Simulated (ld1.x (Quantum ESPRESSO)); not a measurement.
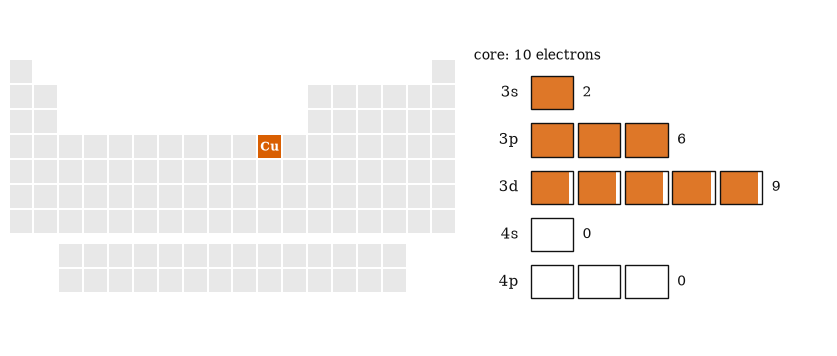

Fig. 1: Left, the place of copper in the periodic table; right, the valence shells of the reference configuration: a box for each of the 2l + 1 orbitals, shaded by the share of the shell that is filled, with the electron count at the right.

# Pseudopotential generation for Cu (part 1 of 2)

- system: copper (Cu, Z = 29), core [Ne], reference valence 3s2 3p6 3d9 4s0 4p0 (an ion of charge +2), valence charge 19.
- method: RRKJ potential, BP86, scalar-relativistic, made with ld1.x (Quantum ESPRESSO) 7.5

The input:
```
 &input
   title='Cu', zed=29., rel=1, dft='BP', iswitch=3,
   config='[Ar] 3d9 4s0 4p0',
   nld=3, rlderiv=1.25, eminld=-12.0, emaxld=5.0, deld=0.04
 /
 &inputp
   pseudotype=2, tm=.false., rho0=0.005, lloc=-2, rcloc=0.85,
   nlcc=.true., new_core_ps=.true.,
   file_pseudopw='Cu.UPF', file_wfcaegen='ae.wfc', file_wfcncgen='nc.wfc', file_beta='beta', file_chi='chi'
 /
3
3S  1  0   2.00   0.00  0.65  0.65  0.0
3P  2  1   6.00   0.00  1.00  1.00  0.0
3D  3  2   9.00   0.00  1.16  1.16  0.0
 &test
   configts(1)='3s2 3p6 3d9 4s0 4p0'
 /
```

Input of the test run:
```
 &input
   title='Cu', zed=29., rel=1, dft='BP', iswitch=2,
   config='[Ar] 3d9 4s0 4p0'
 /
 &test
   file_pseudo='Cu.UPF', nconf=8,
   configts(1)='3s2 3p6 3d9 4s0 4p0',
   configts(2)='3s2 3p6 3d10 4s1 4p0',
   configts(3)='3s2 3p6 3d10 4s0 4p0',
   configts(4)='3s2 3p6 3d8 4s0 4p0',
   configts(5)='3s2 3p6 3d9 4s1 4p0',
   configts(6)='3s2 3p6 3d9 4s1 4p1',
   configts(7)='3s2 3p5 3d10 4s1 4p0',
   configts(8)='3s2 3p6 3d10 4s0.5 4p0'
 /
```

Launched with:
```bash
ld1.x < Cu.in > Cu.out
```

Log:
```
     Program LD1 v.7.5
     --------------------------- All-electron run ----------------------------

     Cu
     scalar relativistic calculation

     atomic number is 29.00
     dft =BP   lsd =0 sic =0 latt =0  beta=0.20 tr2=1.0E-14
     Exchange-correlation= BP
                           (   1   1   1   1   0   0   0)
     mesh =1199 r(mesh) = 100.25372 a.u. xmin = -7.00 dx = 0.01250
     1 Ry =  13.60569312 eV, c = 137.03599908

     n l     nl                  e(Ry)          e(Ha)          e(eV)
     1 0     1S 1( 2.00)      -652.6416      -326.3208     -8879.6415
     2 0     2S 1( 2.00)       -80.0103       -40.0052     -1088.5961
     2 1     2P 1( 6.00)       -69.3118       -34.6559      -943.0357
     3 0     3S 1( 2.00)       -10.3137        -5.1568      -140.3249
     3 1     3P 1( 6.00)        -7.1787        -3.5894       -97.6716
     3 2     3D 1( 9.00)        -2.1839        -1.0920       -29.7136
     4 0     4S 1( 0.00)        -1.6310        -0.8155       -22.1906
     4 1     4P 1( 0.00)        -1.1072        -0.5536       -15.0640

     final scf error:  3.3E-15 reached in  26 iterations

     Etot =   -3308.544356 Ry,   -1654.272178 Ha,  -45015.039189 eV

     Ekin =    3357.875245 Ry,    1678.937623 Ha,   45686.220135 eV
     Encl =   -7915.717242 Ry,   -3957.858621 Ha, -107698.819646 eV
     Eh   =    1384.077575 Ry,     692.038788 Ha,   18831.334744 eV
     Exc  =    -134.779934 Ry,     -67.389967 Ha,   -1833.774422 eV

     normalization and overlap integrals

     s(1S/1S) =  1.000000  <r> =   0.0521  <r2> =    0.0037  r(max) =   0.0341
     s(2S/2S) =  1.000000  <r> =   0.2352  <r2> =    0.0653  r(max) =   0.1960
     s(2P/2P) =  1.000000  <r> =   0.2064  <r2> =    0.0523  r(max) =   0.1585
     s(3S/3S) =  1.000000  <r> =   0.7100  <r2> =    0.5825  r(max) =   0.6112
     s(3P/3P) =  1.000000  <r> =   0.7451  <r2> =    0.6557  r(max) =   0.6189
     s(3D/3D) =  1.000000  <r> =   0.9209  <r2> =    1.1107  r(max) =   0.5961
     s(4S/4S) =  1.000000  <r> =   2.2584  <r2> =    5.8089  r(max) =   1.9304
     s(4P/4P) =  1.000000  <r> =   2.7580  <r2> =    8.7344  r(max) =   2.3285

     ------------------------ End of All-electron run ------------------------

     --------------------- Generating NC pseudopotential ---------------------

      Generating local potential from pseudized AE potential:
      Matching radius rcloc =   0.8500
      Enforcing V''(0)=0 (lloc=-2)

      Local pseudo, rcloc= 0.846 Estimated cut-off energy=    44.04 Ry

      Computing core charge for nlcc:

       r > 0.33 : true rho core
      Core charge pseudized with two Bessel functions
      Integrated core pseudo-charge :   7.52

      Wfc   3S  rcut= 0.643  Estimated cut-off energy=      109.62 Ry
      Using 4 Bessel functions for this wfc, rho(0) = 0.005
      This function has    0 nodes for 0 < r <    0.643

      Wfc   3P  rcut= 1.008  Estimated cut-off energy=      177.60 Ry
      This function has    0 nodes for 0 < r <    1.008

      Wfc   3D  rcut= 1.171  Estimated cut-off energy=      170.73 Ry
      This function has    0 nodes for 0 < r <    1.171

     ------------------- End of pseudopotential generation -------------------

     --------------------------- All-electron run ----------------------------

     Cu
     scalar relativistic calculation

     atomic number is 29.00
     dft =BP   lsd =0 sic =0 latt =0  beta=0.20 tr2=1.0E-14
     Exchange-correlation= BP
                           (   1   1   1   1   0   0   0)
     mesh =1199 r(mesh) = 100.25372 a.u. xmin = -7.00 dx = 0.01250
     1 Ry =  13.60569312 eV, c = 137.03599908

     n l     nl                  e(Ry)          e(Ha)          e(eV)
     1 0     1S 1( 2.00)      -652.6416      -326.3208     -8879.6415
     2 0     2S 1( 2.00)       -80.0103       -40.0052     -1088.5961
     2 1     2P 1( 6.00)       -69.3118       -34.6559      -943.0357
     3 0     3S 1( 2.00)       -10.3137        -5.1568      -140.3249
     3 1     3P 1( 6.00)        -7.1787        -3.5894       -97.6716
     3 2     3D 1( 9.00)        -2.1839        -1.0920       -29.7136
     4 0     4S 1( 0.00)        -1.6310        -0.8155       -22.1906
     4 1     4P 1( 0.00)        -1.1072        -0.5536       -15.0640

     final scf error:  3.3E-15 reached in  26 iterations

     Etot =   -3308.544356 Ry,   -1654.272178 Ha,  -45015.039189 eV

     Ekin =    3357.875245 Ry,    1678.937623 Ha,   45686.220135 eV
     Encl =   -7915.717242 Ry,   -3957.858621 Ha, -107698.819646 eV
     Eh   =    1384.077575 Ry,     692.038788 Ha,   18831.334744 eV
     Exc  =    -134.779934 Ry,     -67.389967 Ha,   -1833.774422 eV

     normalization and overlap integrals

     s(1S/1S) =  1.000000  <r> =   0.0521  <r2> =    0.0037  r(max) =   0.0341
     s(2S/2S) =  1.000000  <r> =   0.2352  <r2> =    0.0653  r(max) =   0.1960
     s(2P/2P) =  1.000000  <r> =   0.2064  <r2> =    0.0523  r(max) =   0.1585
     s(3S/3S) =  1.000000  <r> =   0.7100  <r2> =    0.5825  r(max) =   0.6112
     s(3P/3P) =  1.000000  <r> =   0.7451  <r2> =    0.6557  r(max) =   0.6189
     s(3D/3D) =  1.000000  <r> =   0.9209  <r2> =    1.1107  r(max) =   0.5961
     s(4S/4S) =  1.000000  <r> =   2.2584  <r2> =    5.8089  r(max) =   1.9304
     s(4P/4P) =  1.000000  <r> =   2.7580  <r2> =    8.7344  r(max) =   2.3285

     ------------------------ End of All-electron run ------------------------

     Computing logarithmic derivative in   1.25417

       Warning: n=2, l=0 expected 1 nodes, found 2
       Setting wfc to zero for this iteration
       (This warning will only be printed once per wavefunction)

     Computing logarithmic derivative in   1.25417
     Computing the partial wave expansion
     R is outside the sphere for l=    0 j= 0.00
     R is outside the sphere for l=    1 j= 0.00
     R is outside the sphere for l=    2 j= 0.00

     ---------------------- Testing the pseudopotential ----------------------

     Cu
     scalar relativistic calculation

     atomic number is 29.00   valence charge is 19.00
     dft =BP   lsd =0 sic =0 latt =0  beta=0.20 tr2=1.0E-14
     mesh =1199 r(mesh) = 100.25372 xmin = -7.00 dx = 0.01250

     n l     nl             e AE (Ry)        e PS (Ry)    De AE-PS (Ry)
     1 0     3S   1( 2.00)      -10.31369      -10.31377        0.00008
     2 1     3P   1( 6.00)       -7.17873       -7.17874        0.00001
     3 2     3D   1( 9.00)       -2.18391       -2.18392        0.00001
     2 0     4S   1( 0.00)       -1.63098       -1.63098        0.00000
     3 1     4P   1( 0.00)       -1.10719       -1.10788        0.00070

     eps = 7.6E-15  iter =  4

     Etot =   -3308.544356 Ry,   -1654.272178 Ha,  -45015.039189 eV
     Etotps =  -430.746133 Ry,    -215.373067 Ha,   -5860.599704 eV

     Ekin =     213.646435 Ry,     106.823218 Ha,    2906.807833 eV
     Encl =    -820.307224 Ry,    -410.153612 Ha,  -11160.848351 eV
     Ehrt =     312.344454 Ry,     156.172227 Ha,    4249.662789 eV
     Ecxc =     -83.896879 Ry,     -41.948439 Ha,   -1141.475184 eV
     (Ecc =     -45.565842 Ry,     -22.782921 Ha,    -619.954858 eV)
     Epseu=     -52.532920 Ry,     -26.266460 Ha,    -714.746792 eV

     ---------------------- End of pseudopotential test ----------------------
```

Output of the test run (extracts):
```
     ---------------------- Testing the pseudopotential ----------------------

     Cu
     scalar relativistic calculation

     atomic number is 29.00   valence charge is 19.00
     dft =BP   lsd =0 sic =0 latt =0  beta=0.20 tr2=1.0E-14
     mesh =1199 r(mesh) = 100.25372 xmin = -7.00 dx = 0.01250

     n l     nl             e AE (Ry)        e PS (Ry)    De AE-PS (Ry)
     1 0     3S   1( 2.00)      -10.31369      -10.31377        0.00008
     2 1     3P   1( 6.00)       -7.17873       -7.17874        0.00001
     3 2     3D   1( 9.00)       -2.18391       -2.18392        0.00001
     2 0     4S   1( 0.00)       -1.63098       -1.63098        0.00000
     3 1     4P   1( 0.00)       -1.10719       -1.10788        0.00070

     eps = 3.6E-15  iter = 22

     Etot =   -3308.544356 Ry,   -1654.272178 Ha,  -45015.039189 eV
     Etotps =  -430.746136 Ry,    -215.373068 Ha,   -5860.599738 eV

     Ekin =     213.646434 Ry,     106.823217 Ha,    2906.807813 eV
     Encl =    -820.307225 Ry,    -410.153613 Ha,  -11160.848373 eV
     Ehrt =     312.344455 Ry,     156.172228 Ha,    4249.662804 eV
     Ecxc =     -83.896879 Ry,     -41.948439 Ha,   -1141.475186 eV
     (Ecc =     -45.565842 Ry,     -22.782921 Ha,    -619.954858 eV)
     Epseu=     -52.532921 Ry,     -26.266460 Ha,    -714.746797 eV

     ---------------------- End of pseudopotential test ----------------------

     ---------------------- Testing the pseudopotential ----------------------

     Cu
     scalar relativistic calculation

     atomic number is 29.00   valence charge is 19.00
     dft =BP   lsd =0 sic =0 latt =0  beta=0.20 tr2=1.0E-14
     mesh =1199 r(mesh) = 100.25372 xmin = -7.00 dx = 0.01250

     n l     nl             e AE (Ry)        e PS (Ry)    De AE-PS (Ry)
     1 0     3S   1( 2.00)       -8.43985       -9.06589        0.62604  !
     2 1     3P   1( 6.00)       -5.31230       -5.94095        0.62865  !
     3 2     3D   1(10.00)       -0.38245       -1.01180        0.62935  !
     2 0     4S   1( 1.00)       -0.35260       -0.35260        0.00000
     3 1     4P   1( 0.00)       -0.05590       -0.07267        0.01677  !

     eps = 9.5E-15  iter = 41

     Etot =   -3310.729878 Ry,   -1655.364939 Ha,  -45044.774734 eV
     Etotps =  -432.673795 Ry,    -216.336898 Ha,   -5886.826882 eV
     dEtot_ae =      -2.185522 Ry
     dEtot_ps =      -1.927660 Ry,   Delta E=      -0.257863 Ry

     Ekin =     216.186965 Ry,     108.093483 Ha,    2941.373508 eV
     Encl =    -844.598531 Ry,    -422.299266 Ha,  -11491.348428 eV
     Ehrt =     333.716123 Ry,     166.858061 Ha,    4540.439158 eV
     Ecxc =     -84.947623 Ry,     -42.473812 Ha,   -1155.771296 eV
     (Ecc =     -45.565842 Ry,     -22.782921 Ha,    -619.954858 eV)
     Epseu=     -53.030729 Ry,     -26.515364 Ha,    -721.519824 eV

     ---------------------- End of pseudopotential test ----------------------

     ---------------------- Testing the pseudopotential ----------------------

     Cu
     scalar relativistic calculation

     atomic number is 29.00   valence charge is 19.00
     dft =BP   lsd =0 sic =0 latt =0  beta=0.20 tr2=1.0E-14
     mesh =1199 r(mesh) = 100.25372 xmin = -7.00 dx = 0.01250

     n l     nl             e AE (Ry)        e PS (Ry)    De AE-PS (Ry)
     1 0     3S   1( 2.00)       -9.06940       -9.06589       -0.00352
     2 1     3P   1( 6.00)       -5.94440       -5.94095       -0.00345
     3 2     3D   1(10.00)       -1.01277       -1.01180       -0.00098
     2 0     4S   1( 0.00)       -0.87677       -0.87677        0.00000
     3 1     4P   1( 0.00)       -0.47369       -0.47388        0.00020

     eps = 6.7E-15  iter = 24

     Etot =   -3310.119832 Ry,   -1655.059916 Ha,  -45036.474633 eV
     Etotps =  -432.321191 Ry,    -216.160596 Ha,   -5882.029458 eV
     dEtot_ae =      -1.575476 Ry
     dEtot_ps =      -1.575055 Ry,   Delta E=      -0.000421 Ry

     Ekin =     216.539570 Ry,     108.269785 Ha,    2946.170940 eV
     Encl =    -844.598531 Ry,    -422.299266 Ha,  -11491.348427 eV
     Ehrt =     333.716122 Ry,     166.858061 Ha,    4540.439152 eV
     Ecxc =     -84.947623 Ry,     -42.473812 Ha,   -1155.771297 eV
     (Ecc =     -45.565842 Ry,     -22.782921 Ha,    -619.954858 eV)
     Epseu=     -53.030729 Ry,     -26.515365 Ha,    -721.519827 eV

     ---------------------- End of pseudopotential test ----------------------

     ---------------------- Testing the pseudopotential ----------------------

     Cu
     scalar relativistic calculation

     atomic number is 29.00   valence charge is 19.00
     dft =BP   lsd =0 sic =0 latt =0  beta=0.20 tr2=1.0E-14
     mesh =1199 r(mesh) = 100.25372 xmin = -7.00 dx = 0.01250

     n l     nl             e AE (Ry)        e PS (Ry)    De AE-PS (Ry)
     1 0     3S   1( 2.00)      -11.81206      -11.81777        0.00570  !
     2 1     3P   1( 6.00)       -8.66128       -8.66700        0.00572  !
     3 2     3D   1( 8.00)       -3.59950       -3.59809       -0.00141
     2 0     4S   1( 0.00)       -2.51088       -2.51088        0.00000
     3 1     4P   1( 0.00)       -1.88067       -1.88315        0.00248

     eps = 8.8E-15  iter = 22

     Etot =   -3305.671126 Ry,   -1652.835563 Ha,  -44975.946905 eV
     Etotps =  -427.872988 Ry,    -213.936494 Ha,   -5821.508575 eV
     dEtot_ae =       2.873230 Ry
     dEtot_ps =       2.873147 Ry,   Delta E=       0.000082 Ry

     Ekin =     208.469819 Ry,     104.234909 Ha,    2836.376377 eV
     Encl =    -790.547264 Ry,    -395.273632 Ha,  -10755.943474 eV
     Ehrt =     287.958700 Ry,     143.979350 Ha,    3917.877710 eV
     Ecxc =     -82.505805 Ry,     -41.252902 Ha,   -1122.548657 eV
     (Ecc =     -45.565842 Ry,     -22.782921 Ha,    -619.954858 eV)
     Epseu=     -51.248439 Ry,     -25.624219 Ha,    -697.270531 eV

     ---------------------- End of pseudopotential test ----------------------
```

(Continued in part 2.) Outcome of the run: generated; ld1.x warns of wrong node counts.

Timing: the calculation behind this took 1.6 s on one thread (processor not recorded).
